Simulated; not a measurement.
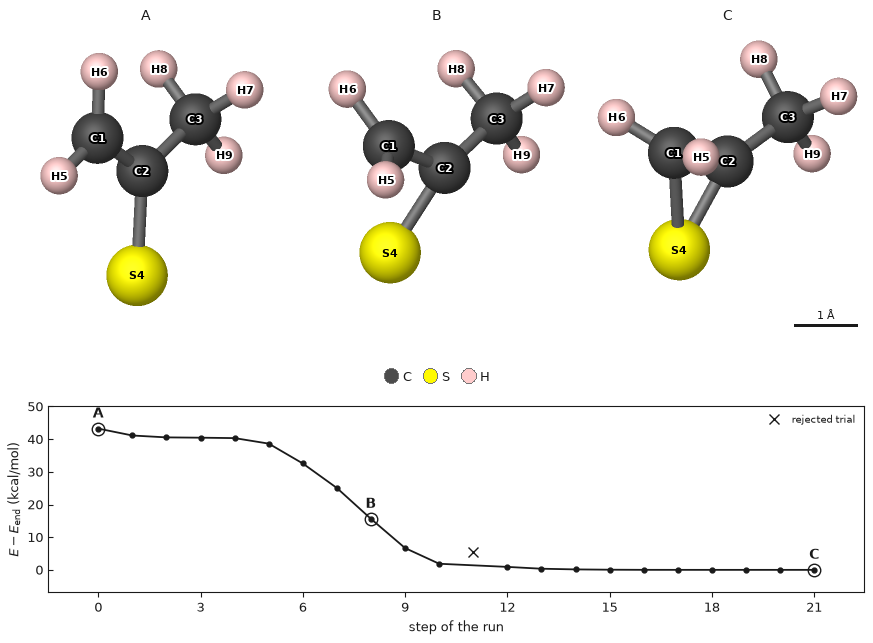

Frames of a relaxation of C3H5S (charge +1), marked on the history of the run. The picture is a ball-and-stick view, seen from a free direction.

These are results of an electronic-structure code, RKS PBE0-D4/def2-TZVP, not measurements.

The input:
```yaml
crystal:
  periodic: [false, false, false]
  atoms:
    - {symbol: C, position_ang: [-0.637540, 1.166420, -0.411450]}
    - {symbol: C, position_ang: [0.006450, -0.040460, -0.509680]}
    - {symbol: C, position_ang: [0.454370, -0.801590, 0.681750]}
    - {symbol: S, position_ang: [0.302250, -0.691950, -2.053110]}
    - {symbol: H, position_ang: [-0.965300, 1.716190, -1.281220]}
    - {symbol: H, position_ang: [-0.838070, 1.610370, 0.554590]}
    - {symbol: H, position_ang: [-0.409540, -1.071440, 1.294620]}
    - {symbol: H, position_ang: [1.096480, -0.178040, 1.306400]}
    - {symbol: H, position_ang: [0.990900, -1.709500, 0.418080]}
basis:
  gaussian: {orbitals: def2-TZVP}
total_charge: 1
hamiltonian: {xc: pbe0, dispersion: d4}
relax: {f_tol: 0.005, max_steps: 200}
```

Launched with:
```bash
dft run in.yaml --threads 2 --pin off --events-out ev --progress --plain --max-ram 4352MiB
```

**Describe the path.**

After 20 accepted moves (21 points after the start) the energy has fallen by 43.2 kcal/mol. Largest force component: 2.2 eV/Å at the start, 0.0008 eV/Å at the end. The line search rejected the trial step at point 11 of the run. The atom that moves furthest after the best rigid fit is H6 (1.31 Å). Largest moves by element: H 1.31 Å, S 0.81 Å, C 0.26 Å. Some distances before and after: C1–S4 2.652 → 1.861 Å, C2–S4 1.701 → 1.619 Å, C1–C2 1.371 → 1.451 Å, C2–C3 1.483 → 1.442 Å. Among the angles between lasting bonds that change: C1–C2–S4 118.9° → 74.4°, C3–C2–S4 118.7° → 143.2°, C1–C2–C3 122.4° → 142.4°. Groups turn about C1–C2 by about 90°. From step 0 to 8: H6 moves most (0.84 Å), energy −27.6 kcal/mol. From step 8 to 21: H6 moves most (0.54 Å), energy −15.6 kcal/mol.

```json
{"step": "0", "E − E(0), kcal/mol": "0.00", "largest force component, eV/Å": "2.1777", "note": ""}
{"step": "1", "E − E(0), kcal/mol": "-2.11", "largest force component, eV/Å": "1.0698", "note": ""}
{"step": "2", "E − E(0), kcal/mol": "-2.69", "largest force component, eV/Å": "0.2816", "note": ""}
{"step": "3", "E − E(0), kcal/mol": "-2.78", "largest force component, eV/Å": "0.1530", "note": ""}
{"step": "4", "E − E(0), kcal/mol": "-2.91", "largest force component, eV/Å": "1.4527", "note": ""}
{"step": "5", "E − E(0), kcal/mol": "-4.60", "largest force component, eV/Å": "1.1031", "note": ""}
{"step": "6", "E − E(0), kcal/mol": "-10.67", "largest force component, eV/Å": "1.0843", "note": ""}
{"step": "7", "E − E(0), kcal/mol": "-18.18", "largest force component, eV/Å": "1.1745", "note": ""}
{"step": "8", "E − E(0), kcal/mol": "-27.64", "largest force component, eV/Å": "1.2572", "note": ""}
{"step": "9", "E − E(0), kcal/mol": "-36.56", "largest force component, eV/Å": "1.7112", "note": ""}
{"step": "10", "E − E(0), kcal/mol": "-41.36", "largest force component, eV/Å": "0.6192", "note": ""}
{"step": "11", "E − E(0), kcal/mol": "-37.84", "largest force component, eV/Å": "2.4163", "note": "rejected"}
{"step": "12", "E − E(0), kcal/mol": "-42.32", "largest force component, eV/Å": "0.8766", "note": ""}
{"step": "13", "E − E(0), kcal/mol": "-42.88", "largest force component, eV/Å": "0.4129", "note": ""}
{"step": "14", "E − E(0), kcal/mol": "-43.09", "largest force component, eV/Å": "0.2623", "note": ""}
{"step": "15", "E − E(0), kcal/mol": "-43.18", "largest force component, eV/Å": "0.1618", "note": ""}
{"step": "16", "E − E(0), kcal/mol": "-43.22", "largest force component, eV/Å": "0.0400", "note": ""}
{"step": "17", "E − E(0), kcal/mol": "-43.23", "largest force component, eV/Å": "0.0310", "note": ""}
{"step": "18", "E − E(0), kcal/mol": "-43.23", "largest force component, eV/Å": "0.0160", "note": ""}
{"step": "19", "E − E(0), kcal/mol": "-43.23", "largest force component, eV/Å": "0.0118", "note": ""}
{"step": "20", "E − E(0), kcal/mol": "-43.23", "largest force component, eV/Å": "0.0113", "note": ""}
{"step": "21", "E − E(0), kcal/mol": "-43.23", "largest force component, eV/Å": "0.0008", "note": ""}
```

Timing: the PBE0-D4/def2-TZVP relaxation behind this (9 atoms in its input) took 73 s of wall time on 2 threads of Arm Neoverse V1. The host was shared, and the program was a development build.
